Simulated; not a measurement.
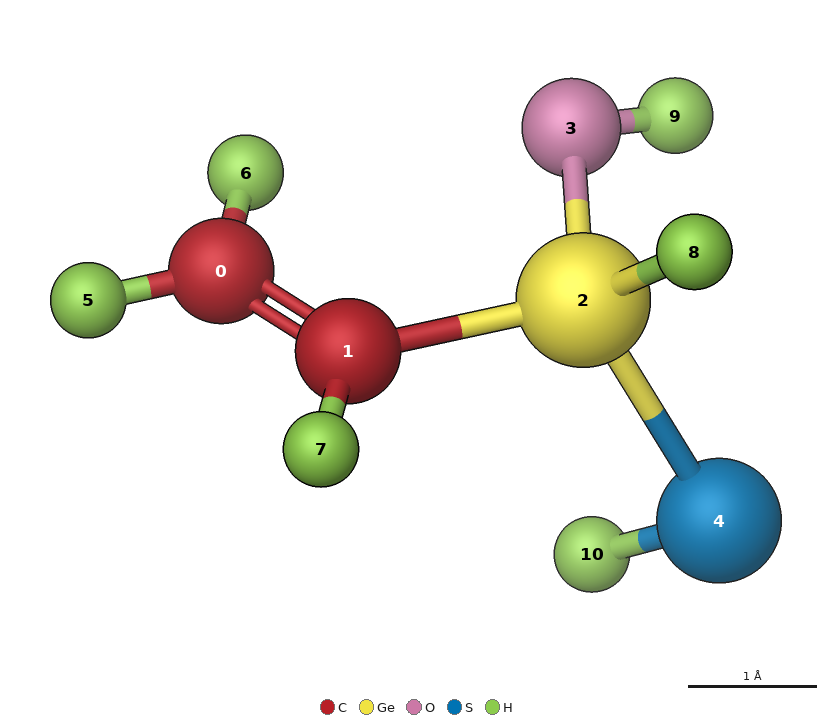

The structure as it stands in the input. Atoms are numbered from 0, in the order of the input.

Input file:

```yaml
crystal:
  periodic: [false, false, false]
  atoms:
    - {symbol: C, position_ang: [-1.498366, 0.368271, 1.098112]}
    - {symbol: C, position_ang: [-0.684778, -0.625816, 0.763586]}
    - {symbol: Ge, position_ang: [0.989781, -0.293961, -0.125342]}
    - {symbol: O, position_ang: [1.097956, 1.481904, -0.190810]}
    - {symbol: S, position_ang: [1.039754, -1.140132, -2.182755]}
    - {symbol: H, position_ang: [-2.448817, 0.184704, 1.591492]}
    - {symbol: H, position_ang: [-1.242696, 1.403122, 0.894007]}
    - {symbol: H, position_ang: [-0.960014, -1.655546, 0.975374]}
    - {symbol: H, position_ang: [2.230859, -0.893632, 0.559341]}
    - {symbol: H, position_ang: [1.717211, 1.777662, -0.862005]}
    - {symbol: H, position_ang: [-0.175589, -0.663576, -2.500299]}
basis:
  gaussian: {orbitals: "6-31G*"}
hamiltonian: {xc: {name: BLYP}, dispersion: d3bj}
md: {timestep: 2 fs, n_steps: 20, ensemble: nvt_nose_hoover, temperature: 1000, initial_velocities: maxwell_boltzmann, seed: 202}
```

Command:

```sh
dft run in.yaml --threads 4 --pin off --events-out ev --progress --plain --max-ram 10444MiB
```

Output (its end):

```
mean field -71563.99962453 eV, -2629.9284783804 hartree, gradient 1.3e-5 eV, S^2 0.000000; 1 other end points of the search recorded, 0 dependent functions left out
the calculation of the forces begins
reference -71563.99997522 eV, -2629.9284912681 hartree; 37, 37 occupied and 74, 74 virtual orbitals, 1306 factors
md step    20: t =    40.00 fs  T =   652.4 K  F+E_penalty+E_count = -71564.55671450 eV  E_kin = 0.759008 eV  conserved = -71563.83824682 eV  (31 SCF iters, 5 dispersion substeps)
Total energy: -71564.55706519 eV, -2629.9489639467 hartree
Atom 0 at    -1.419746     0.241878     1.290404 Å, force    -0.145872     0.891635     0.561347 eV/Å
Atom 1 at    -0.832361    -0.704123     0.568170 Å, force     2.204388     0.928083     0.300523 eV/Å
Atom 2 at     0.971033    -0.213735    -0.117239 Å, force     0.520988    -1.826965    -0.819211 eV/Å
Atom 3 at     1.179141     1.541077    -0.214693 Å, force    -0.421213     1.425162     0.047503 eV/Å
Atom 4 at     1.037481    -1.276953    -2.198767 Å, force     0.043524     0.266786    -0.190532 eV/Å
Atom 5 at    -2.421911     0.035516     1.591458 Å, force    -1.086232     0.115888     0.717440 eV/Å
Atom 6 at    -0.979362     1.209926     1.624289 Å, force    -0.226240    -0.511437    -0.595275 eV/Å
Atom 7 at    -1.246694    -1.690631     0.493903 Å, force    -0.244728    -0.583448    -0.630862 eV/Å
Atom 8 at     2.409999    -0.654381     0.434081 Å, force    -0.662212    -0.280989     0.143863 eV/Å
Atom 9 at     2.125722     1.803183    -0.197997 Å, force    -0.140090    -0.274625    -0.013402 eV/Å
Atom 10 at     0.189487    -0.479805    -2.946111 Å, force     0.157688    -0.150090     0.478606 eV/Å
Dipole moment:    -0.128357     0.192541     0.468274 e Å
```

Self-consistency was reached.

The run behind this (11 atoms in its input) took 12 s of wall time on 4 threads of AMD EPYC 9R45. The host was shared with other jobs. The program was a development build.
